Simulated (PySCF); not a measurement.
C4H5N2O (SMILES O[CH]c1cn[nH]c1) (doublet)

```tsv
atom	x (Å)	y (Å)	z (Å)
O	2.5577	0.0372	0.4486
C	1.5271	-0.6901	-0.0646
C	0.2051	-0.2744	-0.0954
C	-0.9089	-1.0059	-0.6234
N	-2.0276	-0.3374	-0.5020
N	-1.7124	0.8142	0.0867
C	-0.3900	0.9185	0.3585
H	2.2223	0.8773	0.7822
H	1.8349	-1.6432	-0.4554
H	-0.8931	-1.9777	-1.0722
H	-2.4318	1.4922	0.2793
H	0.0178	1.7887	0.8317
```

Geometry: GFN2-xTB.

The calculation used UKS B3LYP, pcH-1 on C H N O, non-relativistic, mean-field spin-orbit, GIAO in PySCF.

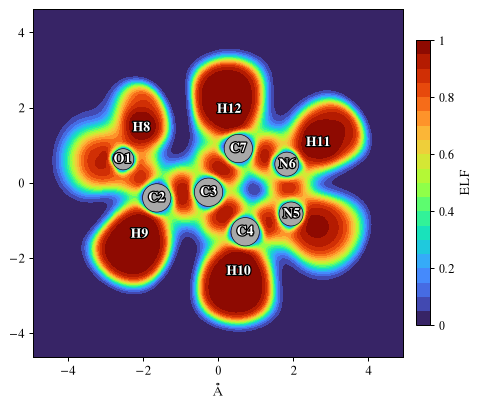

Figure 1. ELF on the molecular plane. Grey discs cover the atomic cores.

> Interpret the plot.

The plane passes through O, C, N and H nuclei.
C–N (1.31 Å): the ELF peaks at about 0.90 between the atoms (localised, covalent bonding).
N–N (1.33 Å): the ELF peaks at about 0.90 between the atoms (a covalent bond).
C–O (1.36 Å): the ELF peaks at about 0.90 between the atoms (a shared but strongly polarised pair).
C–C (1.39 Å): the ELF peaks at about 0.95 between the atoms, as expected for a covalent bond.
O–H (0.96 Å): the ELF climbs to about 1 towards the hydrogen, as it does in any bond to H; an ordinary covalent bond to hydrogen.
The ELF also peaks beside N5 and O1, away from the bonds: non-bonding electrons, paired or unpaired.

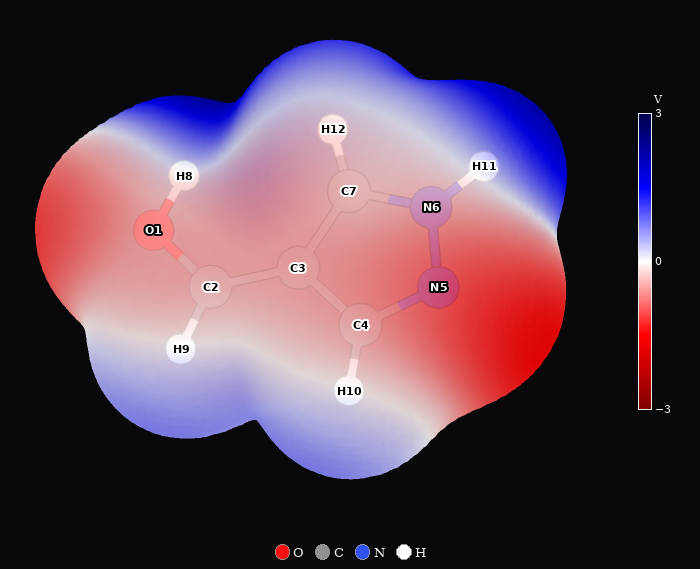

Figure 2. The electrostatic potential painted on the density surface at 0.001 e/bohr³, seen at a tilt; the colour scale runs from red (negative) to blue (positive).

> Which sites attract a positive test charge, and which a negative one?

A positive charge is drawn to the negative regions and a negative charge to the positive ones. The most negative region (about −1.5 V, or −35 kcal/mol for a unit charge) lies over N5, the most positive (about +2.3 V, or +53 kcal/mol for a unit charge) over H8. N5 is a likely acceptor of a hydrogen bond.

Time and hardware: the PySCF run behind this (12 atoms in its input) took 41 s of wall time on one thread of Arm Neoverse V2, with a peak memory of 0.88 GiB. The host was shared, so the time is rough.
